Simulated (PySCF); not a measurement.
## Electronic structure of C6H9AlF2O in real space

Input file:

```
{"job": {"kind": "nmr", "xc": "PBE0", "basis": "pcSseg-1"}, "charge": 0, "multiplicity": 1}
F      2.489679    -0.635614     2.169186
Al     1.809684    -1.229252     0.793428
F      1.625386    -2.857262     0.637316
O      1.668415    -0.258366    -0.525120
C      0.861916     0.554647    -1.273659
C     -0.162619     1.430216    -0.603149
C     -0.427286     1.144757     0.859332
C     -0.820660    -0.335580     0.940216
C     -1.152044    -0.810497    -0.480194
C     -0.604149     0.245026    -1.416000
H      1.378220     0.957399    -2.140813
H     -0.289885     2.446121    -0.946178
H      0.460403     1.348890     1.464229
H     -1.237116     1.781912     1.218731
H      0.040035    -0.934062     1.347950
H     -1.646387    -0.502679     1.630261
H     -0.699813    -1.785458    -0.682494
H     -2.230757    -0.900425    -0.617232
H     -1.072825     0.349477    -2.383271
```

Run with:

```sh
OMP_NUM_THREADS=1 python probes_run.py task.json out
```

Geometry: GFN2-xTB.

Theory: PBE0/pcSseg-1, SCF density, gas phase, non-relativistic (PySCF).

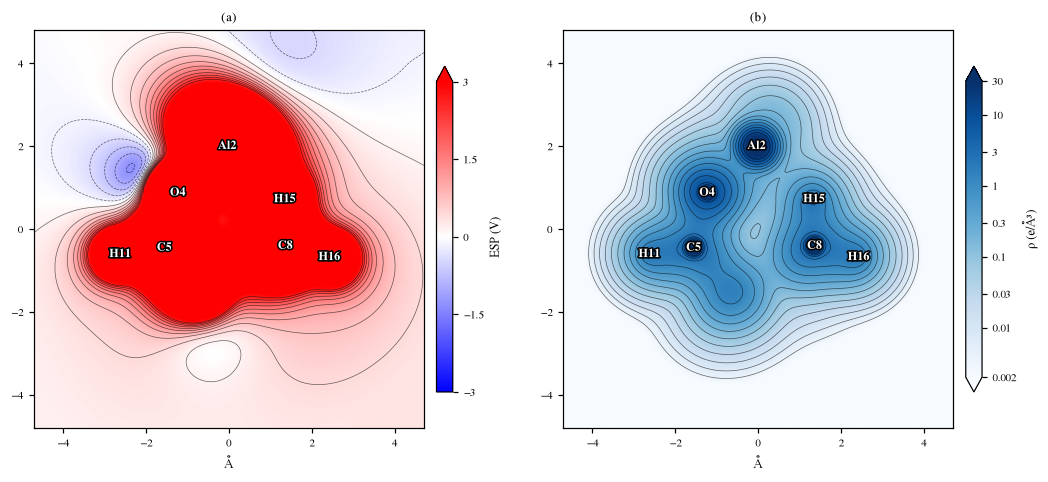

Figure 1. (a) molecular electrostatic potential; (b) electron density on the plane of atoms O4, C5 and H11.

What do the fields say about this system?

The section cuts through Al, O, C and H sites.
C–O (1.37 Å): ρ at the midpoint is about 2.2 e/Å³, with its minimum of 1.9 e/Å³ about 0.5 Å from C.
Al–O (1.64 Å): ρ is about 0.93 e/Å³ halfway.
C–H (1.09 Å): the density is about 2.1 e/Å³ at the midpoint.
Al–H (1.88 Å): ρ is about 0.18 e/Å³ halfway.
In this plane, outside the dense part of the molecule, the potential is most negative (−1.3 V) near O4.

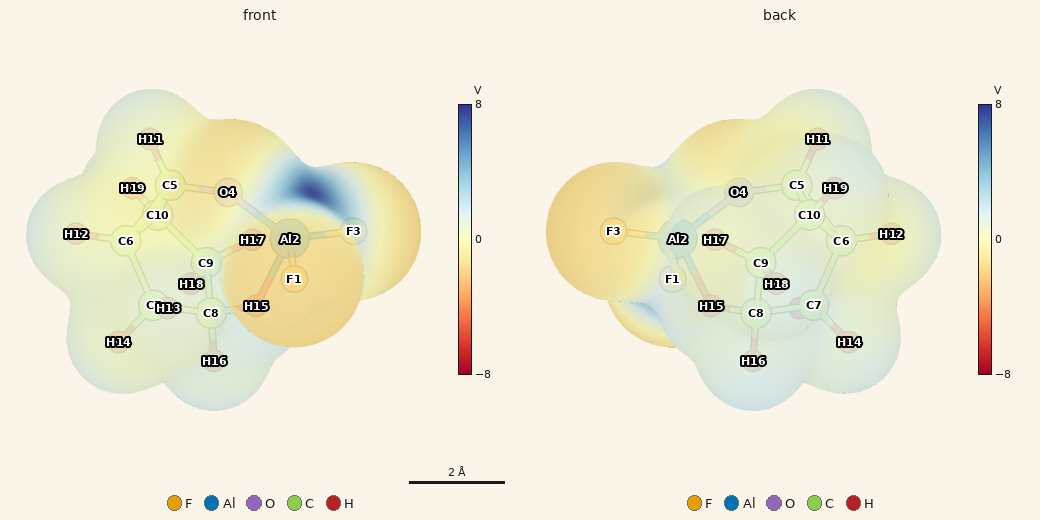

Figure 2. The electrostatic potential painted on the density surface at 0.004 e/bohr³, seen from the front and from behind; red is negative and blue positive.

Which sites attract a positive test charge, and which a negative one?

A positive charge is drawn to the negative regions and a negative charge to the positive ones. The most negative region (about −1.6 V) lies over F1 and F3, the most positive (about +6.0 V) over Al2.

How polar is the molecule by this calculation?

Its dipole moment is 3.85 D.

Timing: the PBE0/pcSseg-1 NMR shielding run behind this (19 atoms in its input) took 2.9 min (wall time) on one thread of Intel Xeon at 2.5 GHz, with a peak memory of 1 GiB. The host was shared with other jobs.
